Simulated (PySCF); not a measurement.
# H2O: NMR shifts at several levels of theory, part 2 of 2

PySCF 2.14.0. Atoms count from 0. Earlier steps stand in the parts before.

**8. Nuclear shieldings: LC-wPBE/cc-pVTZ**

Job settings and geometry (Å):

```
{"job": {"kind": "nmr", "xc": "LC-wPBE", "basis": "cc-pVTZ", "pop": false}, "charge": 0, "multiplicity": 1}
O      0.004291     0.378521    -0.002555
H     -0.768585    -0.189524    -0.011120
H      0.775774    -0.191535     0.001121
```

Method: GIAO LC-wPBE/cc-pVTZ NMR shielding, non-relativistic, gas phase.

The program printed:

```text
coarse grid: 2328 points
cycle   1  E = -76.3580507816  dE = -8.215e-02  |g| = 6.248e-01  |ddm| = 2.998e+00
cycle   2  E = -76.3670303664  dE = -8.980e-03  |g| = 6.245e-01  |ddm| = 1.360e+00
cycle   3  E = -76.4252252136  dE = -5.819e-02  |g| = 2.715e-02  |ddm| = 6.490e-01
cycle   4  E = -76.4253351449  dE = -1.099e-04  |g| = 5.353e-03  |ddm| = 2.455e-02
cycle   5  E = -76.4253437472  dE = -8.602e-06  |g| = 6.671e-04  |ddm| = 1.229e-02
final grid: 21952 points
cycle   6  E = -76.4170147987  dE = -2.843e-05  |g| = 1.634e-03  |ddm| = 3.523e-02
cycle   7  E = -76.4170151962  dE = -3.975e-07  |g| = 3.233e-04  |ddm| = 3.646e-03
cycle   8  E = -76.4170152195  dE = -2.333e-08  |g| = 2.281e-04  |ddm| = 8.316e-04
cycle   9  E = -76.4170152278  dE = -8.250e-09  |g| = 5.572e-05  |ddm| = 3.013e-04
cycle  10  E = -76.4170152285  dE = -7.265e-10  |g| = 6.808e-06  |ddm| = 1.035e-04
converged SCF energy = -76.4170152285

GIAO shielding tensors (ppm)
atom      isotropic    diamagn.    paramagn.     s11        s22        s33       span
  0 O      340.727     382.406     -41.679    316.170    339.590    366.420     50.250
  1 H       31.022      30.835       0.187     23.749     25.039     44.279     20.530
  2 H       31.021      30.831       0.190     23.748     25.038     44.277     20.529
```

Run time: 0.7 s. Hardware: 1 thread, shared host.

Key values: δ O0 0.0, H1 0.79 ppm (means over like atoms).

**9. NMR shieldings: HSE06/cc-pVTZ**

Job settings and geometry (Å):

```
{"job": {"kind": "nmr", "xc": "HSE06", "basis": "cc-pVTZ", "pop": false}, "charge": 0, "multiplicity": 1}
O      0.004291     0.378521    -0.002555
H     -0.768585    -0.189524    -0.011120
H      0.775774    -0.191535     0.001121
```

With the program's defaults for keys left out, this is: GIAO HSE06/cc-pVTZ NMR shielding, non-relativistic, gas phase.

The program printed:

```text
coarse grid: 2328 points
cycle   1  E = -76.3054090791  dE =  1.258e-02  |g| = 6.930e-01  |ddm| = 3.088e+00
cycle   2  E = -76.2034117730  dE =  1.020e-01  |g| = 1.034e+00  |ddm| = 1.758e+00
cycle   3  E = -76.3885436535  dE = -1.851e-01  |g| = 2.373e-02  |ddm| = 1.056e+00
cycle   4  E = -76.3886433029  dE = -9.965e-05  |g| = 5.441e-03  |ddm| = 3.138e-02
cycle   5  E = -76.3886474521  dE = -4.149e-06  |g| = 7.389e-04  |ddm| = 5.611e-03
final grid: 21952 points
cycle   6  E = -76.3812329440  dE = -2.702e-05  |g| = 1.331e-03  |ddm| = 3.368e-02
cycle   7  E = -76.3812330775  dE = -1.335e-07  |g| = 5.365e-04  |ddm| = 2.087e-03
cycle   8  E = -76.3812331030  dE = -2.559e-08  |g| = 4.169e-04  |ddm| = 9.593e-04
cycle   9  E = -76.3812331212  dE = -1.820e-08  |g| = 4.151e-05  |ddm| = 4.722e-04
cycle  10  E = -76.3812331215  dE = -2.819e-10  |g| = 3.367e-06  |ddm| = 4.311e-05
converged SCF energy = -76.3812331215

GIAO shielding tensors (ppm)
atom      isotropic    diamagn.    paramagn.     s11        s22        s33       span
  0 O      335.650     382.992     -47.342    310.051    336.257    360.642     50.591
  1 H       31.106      30.714       0.392     23.892     25.235     44.190     20.298
  2 H       31.105      30.709       0.395     23.892     25.234     44.188     20.296
```

Run time: 0.7 s. Hardware: 1 thread, shared host.

This run: δ O0 0.0, H1 0.64 ppm (means over like atoms).

**10. Shielding tensors: revPBE/cc-pVTZ**

Job settings and geometry (Å):

```
{"job": {"kind": "nmr", "xc": "revPBE", "basis": "cc-pVTZ", "pop": false}, "charge": 0, "multiplicity": 1}
O      0.004291     0.378521    -0.002555
H     -0.768585    -0.189524    -0.011120
H      0.775774    -0.191535     0.001121
```

Level: GIAO revPBE/cc-pVTZ NMR shielding, non-relativistic, gas phase.

The program printed:

```text
coarse grid: 2328 points
cycle   1  E = -76.3349012259  dE =  6.044e-02  |g| = 7.760e-01  |ddm| = 3.233e+00
cycle   2  E = -76.0648418222  dE =  2.701e-01  |g| = 1.430e+00  |ddm| = 2.274e+00
cycle   3  E = -76.4396778179  dE = -3.748e-01  |g| = 3.585e-02  |ddm| = 1.496e+00
cycle   4  E = -76.4399322438  dE = -2.544e-04  |g| = 7.734e-03  |ddm| = 4.503e-02
cycle   5  E = -76.4399410679  dE = -8.824e-06  |g| = 1.331e-03  |ddm| = 8.371e-03
final grid: 21952 points
cycle   6  E = -76.4326223771  dE = -3.063e-05  |g| = 6.274e-03  |ddm| = 4.129e-02
cycle   7  E = -76.4326101829  dE =  1.219e-05  |g| = 1.056e-02  |ddm| = 1.749e-02
cycle   8  E = -76.4326280359  dE = -1.785e-05  |g| = 5.852e-04  |ddm| = 1.162e-02
cycle   9  E = -76.4326280934  dE = -5.748e-08  |g| = 4.410e-05  |ddm| = 5.993e-04
cycle  10  E = -76.4326280937  dE = -3.663e-10  |g| = 6.964e-06  |ddm| = 6.692e-05
converged SCF energy = -76.4326280937

GIAO shielding tensors (ppm)
atom      isotropic    diamagn.    paramagn.     s11        s22        s33       span
  0 O      334.997     383.673     -48.677    308.245    339.662    357.083     48.837
  1 H       31.536      31.088       0.448     24.474     25.921     44.212     19.738
  2 H       31.535      31.083       0.452     24.474     25.920     44.210     19.737
```

It took 0.5 s on 1 thread, shared host.

This run: δ O0 0.0, H1 0.28 ppm (means over like atoms).

**11. Nuclear shieldings: OLYP/cc-pVTZ**

Job settings and geometry (Å):

```
{"job": {"kind": "nmr", "xc": "OLYP", "basis": "cc-pVTZ", "pop": false}, "charge": 0, "multiplicity": 1}
O      0.004291     0.378521    -0.002555
H     -0.768585    -0.189524    -0.011120
H      0.775774    -0.191535     0.001121
```

Level: GIAO OLYP/cc-pVTZ NMR shielding, non-relativistic, gas phase.

The program printed:

```text
coarse grid: 2328 points
cycle   1  E = -76.3308987898  dE =  5.957e-02  |g| = 7.773e-01  |ddm| = 3.214e+00
cycle   2  E = -76.0556985825  dE =  2.752e-01  |g| = 1.424e+00  |ddm| = 2.330e+00
cycle   3  E = -76.4381808104  dE = -3.825e-01  |g| = 3.275e-02  |ddm| = 1.526e+00
cycle   4  E = -76.4383837462  dE = -2.029e-04  |g| = 7.051e-03  |ddm| = 4.538e-02
cycle   5  E = -76.4383909288  dE = -7.183e-06  |g| = 1.345e-03  |ddm| = 8.544e-03
final grid: 21952 points
cycle   6  E = -76.4340881727  dE = -2.773e-05  |g| = 7.798e-03  |ddm| = 4.010e-02
cycle   7  E = -76.4340697073  dE =  1.847e-05  |g| = 1.290e-02  |ddm| = 2.186e-02
cycle   8  E = -76.4340968562  dE = -2.715e-05  |g| = 6.764e-04  |ddm| = 1.445e-02
cycle   9  E = -76.4340969370  dE = -8.079e-08  |g| = 5.001e-05  |ddm| = 7.194e-04
cycle  10  E = -76.4340969374  dE = -4.417e-10  |g| = 4.988e-06  |ddm| = 6.337e-05
converged SCF energy = -76.4340969374

GIAO shielding tensors (ppm)
atom      isotropic    diamagn.    paramagn.     s11        s22        s33       span
  0 O      338.005     385.398     -47.394    311.523    345.136    357.355     45.832
  1 H       31.426      31.026       0.400     24.325     25.735     44.218     19.893
  2 H       31.425      31.020       0.405     24.324     25.735     44.216     19.892
```

Wall time 0.5 s (1 thread, shared host).

Key values: δ O0 0.0, H1 0.40 ppm (means over like atoms).

**12. NMR shieldings: HCTH407/cc-pVTZ**

Job settings and geometry (Å):

```
{"job": {"kind": "nmr", "xc": "HCTH407", "basis": "cc-pVTZ", "pop": false}, "charge": 0, "multiplicity": 1}
O      0.004291     0.378521    -0.002555
H     -0.768585    -0.189524    -0.011120
H      0.775774    -0.191535     0.001121
```

Level: GIAO HCTH407/cc-pVTZ NMR shielding, non-relativistic, gas phase.

The program printed:

```text
coarse grid: 2328 points
cycle   1  E = -76.3372748067  dE =  6.439e-02  |g| = 8.109e-01  |ddm| = 3.255e+00
cycle   2  E = -76.0511474885  dE =  2.861e-01  |g| = 1.462e+00  |ddm| = 2.392e+00
cycle   3  E = -76.4530790959  dE = -4.019e-01  |g| = 3.368e-02  |ddm| = 1.550e+00
cycle   4  E = -76.4533074554  dE = -2.284e-04  |g| = 7.419e-03  |ddm| = 4.220e-02
cycle   5  E = -76.4533151804  dE = -7.725e-06  |g| = 1.515e-03  |ddm| = 8.608e-03
final grid: 21952 points
cycle   6  E = -76.4491214335  dE = -3.386e-05  |g| = 1.872e-03  |ddm| = 4.126e-02
cycle   7  E = -76.4491217261  dE = -2.926e-07  |g| = 7.883e-04  |ddm| = 2.310e-03
cycle   8  E = -76.4491217788  dE = -5.263e-08  |g| = 4.388e-04  |ddm| = 1.044e-03
cycle   9  E = -76.4491218113  dE = -3.252e-08  |g| = 6.799e-05  |ddm| = 5.269e-04
cycle  10  E = -76.4491218120  dE = -7.247e-10  |g| = 5.347e-06  |ddm| = 8.715e-05
converged SCF energy = -76.4491218120

GIAO shielding tensors (ppm)
atom      isotropic    diamagn.    paramagn.     s11        s22        s33       span
  0 O      335.784     386.471     -50.687    309.154    340.195    358.003     48.848
  1 H       31.310      30.871       0.438     24.196     25.623     44.110     19.914
  2 H       31.309      30.865       0.443     24.195     25.623     44.108     19.913
```

Wall time 0.5 s (1 thread, shared host).

This run: δ O0 0.0, H1 0.44 ppm (means over like atoms).

**13. Shielding tensors: wB97X/cc-pVTZ**

Job settings and geometry (Å):

```
{"job": {"kind": "nmr", "xc": "wB97X", "basis": "cc-pVTZ", "pop": false}, "charge": 0, "multiplicity": 1}
O      0.004291     0.378521    -0.002555
H     -0.768585    -0.189524    -0.011120
H      0.775774    -0.191535     0.001121
```

Level: GIAO wB97X/cc-pVTZ NMR shielding, non-relativistic, gas phase.

The program printed:

```text
coarse grid: 2328 points
cycle   1  E = -76.3755017170  dE = -7.365e-02  |g| = 6.190e-01  |ddm| = 2.997e+00
cycle   2  E = -76.3815460150  dE = -6.044e-03  |g| = 6.313e-01  |ddm| = 1.339e+00
cycle   3  E = -76.4426388941  dE = -6.109e-02  |g| = 2.548e-02  |ddm| = 6.502e-01
cycle   4  E = -76.4427433365  dE = -1.044e-04  |g| = 5.568e-03  |ddm| = 2.826e-02
cycle   5  E = -76.4427513547  dE = -8.018e-06  |g| = 6.350e-04  |ddm| = 1.235e-02
final grid: 21952 points
cycle   6  E = -76.4359726021  dE = -2.366e-05  |g| = 2.762e-03  |ddm| = 2.230e-02
cycle   7  E = -76.4359729556  dE = -3.536e-07  |g| = 2.481e-03  |ddm| = 5.806e-03
cycle   8  E = -76.4359738598  dE = -9.042e-07  |g| = 2.238e-04  |ddm| = 2.789e-03
cycle   9  E = -76.4359738740  dE = -1.420e-08  |g| = 3.733e-05  |ddm| = 4.588e-04
cycle  10  E = -76.4359738747  dE = -6.209e-10  |g| = 7.439e-06  |ddm| = 1.117e-04
converged SCF energy = -76.4359738747

GIAO shielding tensors (ppm)
atom      isotropic    diamagn.    paramagn.     s11        s22        s33       span
  0 O      336.679     382.590     -45.911    311.424    335.931    362.683     51.258
  1 H       31.119      30.721       0.397     23.904     25.238     44.213     20.309
  2 H       31.117      30.717       0.401     23.903     25.238     44.211     20.308
```

Run time: 0.5 s. Hardware: 1 thread, shared host.

Key values: δ O0 0.0, H1 0.74 ppm (means over like atoms).

**14. Comparing the runs: NMR shifts**

Isotropic shieldings (ppm), means over like atoms, with basis size and wall time:

| run | H1 | O0 | functions | time |
| --- | --- | --- | --- | --- |
| mPW1PW91/cc-pVTZ | 31.11 | 335.3 | 58 | 0.7 s |
| WP04/cc-pVTZ | 31.17 | 322.8 | 58 | 0.5 s |
| B97-2/cc-pVTZ | 31.19 | 334.1 | 58 | 0.5 s |
| BHandHLYP/cc-pVTZ | 30.87 | 335.5 | 58 | 0.4 s |
| CAM-B3LYP/cc-pVTZ | 31.01 | 338.9 | 58 | 0.7 s |
| wB97X-D/cc-pVTZ | 31.13 | 334.2 | 58 | 0.5 s |
| LC-wPBE/cc-pVTZ | 31.02 | 340.7 | 58 | 0.7 s |
| HSE06/cc-pVTZ | 31.11 | 335.6 | 58 | 0.7 s |
| revPBE/cc-pVTZ | 31.54 | 335.0 | 58 | 0.5 s |
| OLYP/cc-pVTZ | 31.43 | 338.0 | 58 | 0.5 s |
| HCTH407/cc-pVTZ | 31.31 | 335.8 | 58 | 0.5 s |
| wB97X/cc-pVTZ | 31.12 | 336.7 | 58 | 0.5 s |

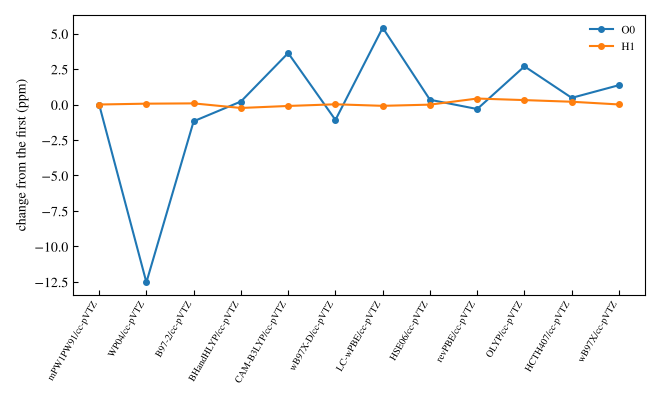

How the tabulated atoms move from run to run.

**15. Outcome**

The summary covers parts 1 to 2.

| quantity | value |
| --- | --- |
| ¹H shifts against TMS (mPW1PW91/cc-pVTZ, means over atoms taken as alike) | 0.68 ppm |
| shieldings of O (mPW1PW91/cc-pVTZ) | O0 335.3 ppm |
| range of the shielding of O0 | 322.8 to 340.7 ppm |

In words: Single values in the summary come from the first run of each kind that ended normally (mPW1PW91/cc-pVTZ), which need not be the best level. At mPW1PW91/cc-pVTZ: The widest tensor belongs to O0: span 51 ppm, with a paramagnetic part of -47 ppm. Across the 12 runs the shielding of O0 moves most, between 322.8 (WP04/cc-pVTZ) and 340.7 ppm (LC-wPBE/cc-pVTZ).
